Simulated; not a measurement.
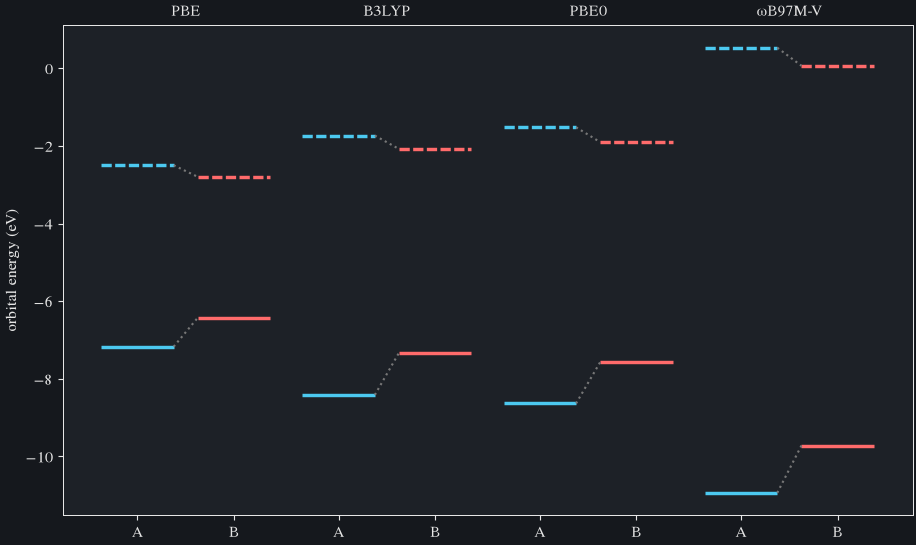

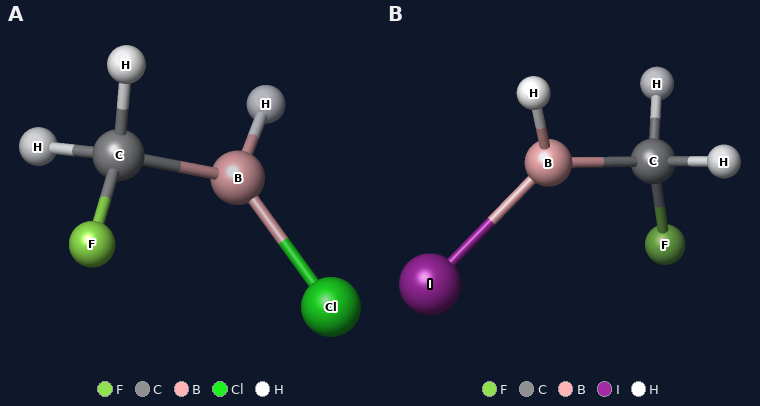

One change: A, CH₃BClF (SMILES FCBCl), becomes B, CH₃BFI (SMILES FCBI). Cl on B is replaced by I. HOMO (solid) and LUMO (dashed) computed in def2-TZVPP at PBE0-D4/def2-TZVP geometries, both minima by their frequencies, gas phase. Empty levels above zero depend strongly on the basis.

Q: What does the change do to HOMO and LUMO?

A: PBE: the HOMO rises by 0.75 eV, the LUMO falls by 0.30 eV, and the separation goes from 4.67 to 3.63 eV. B3LYP: the HOMO rises by 1.09 eV, the LUMO falls by 0.35 eV, and the separation goes from 6.68 to 5.25 eV. PBE0: the HOMO rises by 1.07 eV, the LUMO falls by 0.38 eV, and the separation goes from 7.11 to 5.66 eV. ωB97M-V: the HOMO rises by 1.22 eV, the LUMO falls by 0.46 eV, and the separation goes from 11.47 to 9.78 eV.

Q: Do the functionals agree on the effect?

A: They agree on the direction for both levels; the HOMO shift lies between 0.75 and 1.22 eV and the LUMO shift between −0.46 and −0.30 eV, while the separations themselves differ by up to 6.8 eV between functionals.

Known limits of this run: core potentials past krypton; spin-orbit coupling is left out, and with I it can shift these values; one conformer of each flexible molecule.
